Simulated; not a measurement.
Molecular dynamics of CH₃ClCrO₂

The run: molecular dynamics of CH₃ClCrO₂, SMILES [CH3][Cr](=[O])(=[O])[Cl]. Method and program: RKS PBE, rpa/6-31G*.

The geometry comes from this level: PBE0-D4/def2-TZVP.

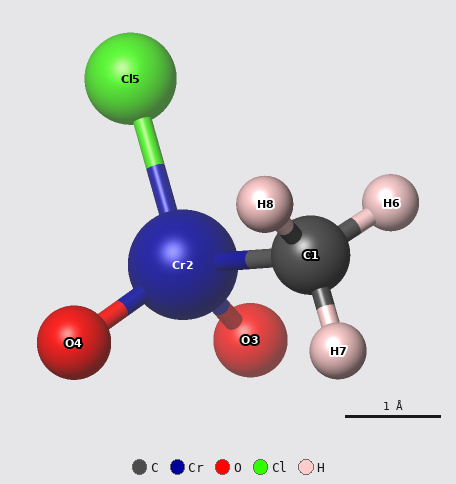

**Figure 1.** The structure as given in the input (ball-and-stick view, seen at a tilt; atoms are numbered from 1 in the order of the input). Sticks mark near contacts. Bond lengths as drawn: Cl–Cr 2.11 Å, Cr–O 1.54 Å, C–Cr 1.97 Å and C–H 1.09 Å.

## Input
```yaml
crystal:
  periodic: [false, false, false]
  atoms:
    - {symbol: C, position_ang: [-0.869359, -0.324244, 0.480191]}
    - {symbol: Cr, position_ang: [0.795435, 0.185601, -0.437982]}
    - {symbol: O, position_ang: [1.903173, -0.467823, 0.413144]}
    - {symbol: O, position_ang: [0.680907, -0.494182, -1.817563]}
    - {symbol: Cl, position_ang: [0.911069, 2.290819, -0.526261]}
    - {symbol: H, position_ang: [-0.806168, 0.118010, 1.475342]}
    - {symbol: H, position_ang: [-0.936964, -1.409691, 0.528454]}
    - {symbol: H, position_ang: [-1.678084, 0.101510, -0.115335]}
basis:
  gaussian: {orbitals: "6-31G*"}
hamiltonian: {xc: {name: PBE}}
correlation: {method: rpa}
md: {timestep: 1 fs, n_steps: 50, ensemble: nve, temperature: 500, initial_velocities: maxwell_boltzmann, seed: 510}
```

Run on 4 threads of Arm Neoverse V2, 23 GiB of memory available, shared host.

Launch command:
```bash
dft run in.yaml --threads 4 --pin off --events-out ev --progress --plain --max-ram 10444MiB
```

## The program's output
```
Error: forces are implemented only for Hartree–Fock and Kohn–Sham states of molecules, for MP2, coupled cluster and FCI on these and for active spaces without a correction or with SC-NEVPT2: ask for no forces
```

## What the run reported

- outcome: refused by the program

The program refused the input: “forces are implemented only for Hartree–Fock and Kohn–Sham states of molecules, for MP2, coupled cluster and FCI on these and for active spaces without a correction or with SC-NEVPT2: ask for no forces”

Cost: the run behind this (8 atoms in its input) lasted 0.05 s of wall time on 4 threads of Arm Neoverse V2. The machine was shared, so the time is rough. The program was a development build.
